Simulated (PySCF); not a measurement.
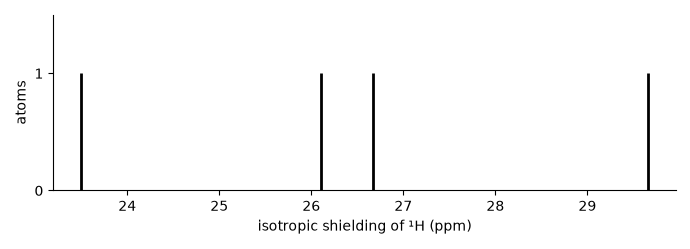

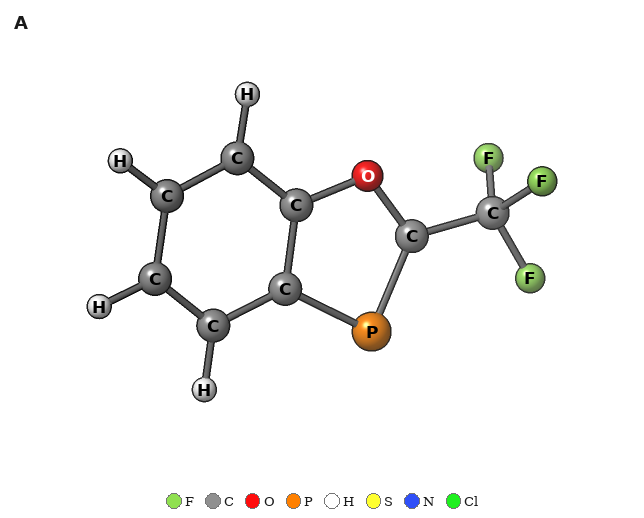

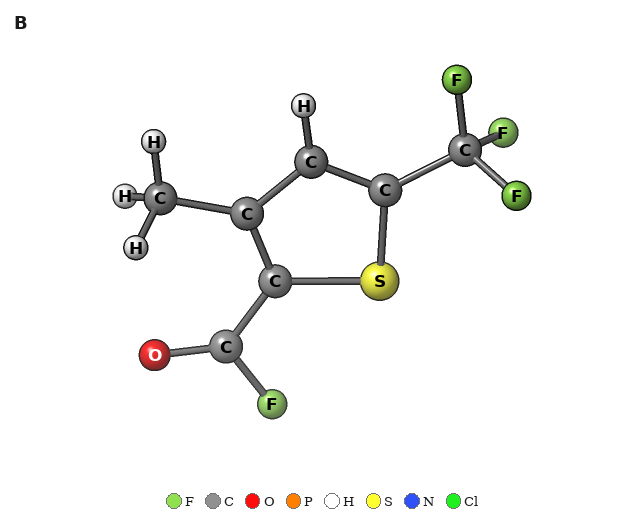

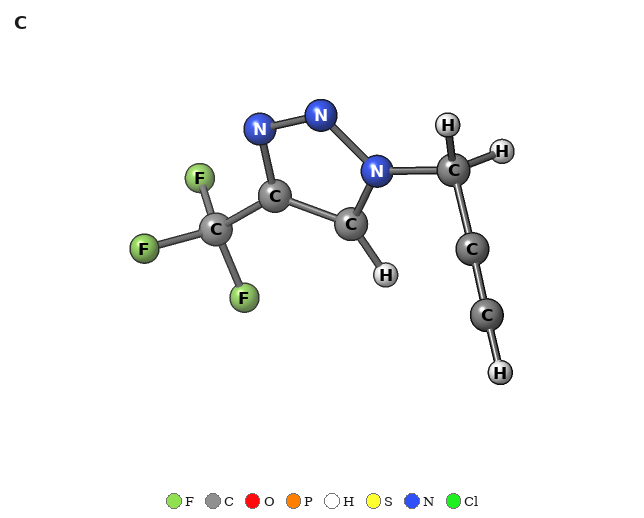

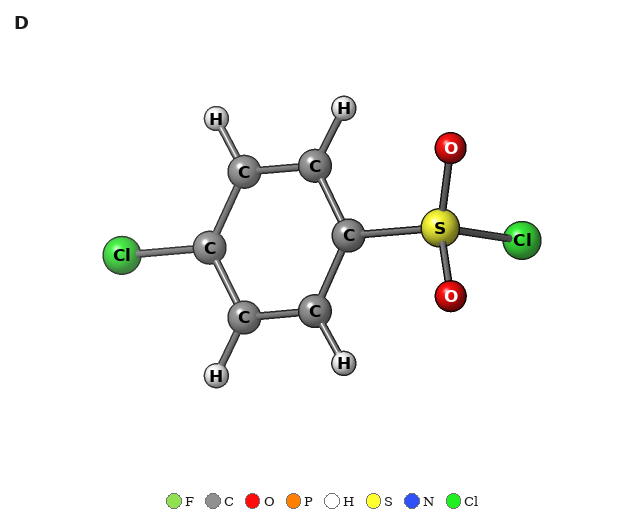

The sticks are computed shieldings of one of the molecules, for one fixed geometry (GFN2-xTB) with near-equal lines merged to their mean. Low shielding means a high chemical shift. Method: GIAO PBE0/pcSseg-1 NMR shielding, non-relativistic, gas phase (PySCF 2.14.0).

Question: Match the spectrum to a structure.

Answer: C, `C#CCn1cc(C(F)(F)F)nn1`. Its 4 H atoms give lines at 23.50, 26.10, 26.67, 29.65 ppm.

The geometry is semi-empirical. Around P such bond lengths and angles can be off by a tenth of an ångström or more and by several degrees, and values that hang on the shape move with them.

Time and hardware: 4 timed runs behind this (PBE0/pcSseg-1 NMR shielding; inputs of 15 to 17 atoms) needed 2.2 to 2.9 min of wall time each, on one thread (processor not recorded).
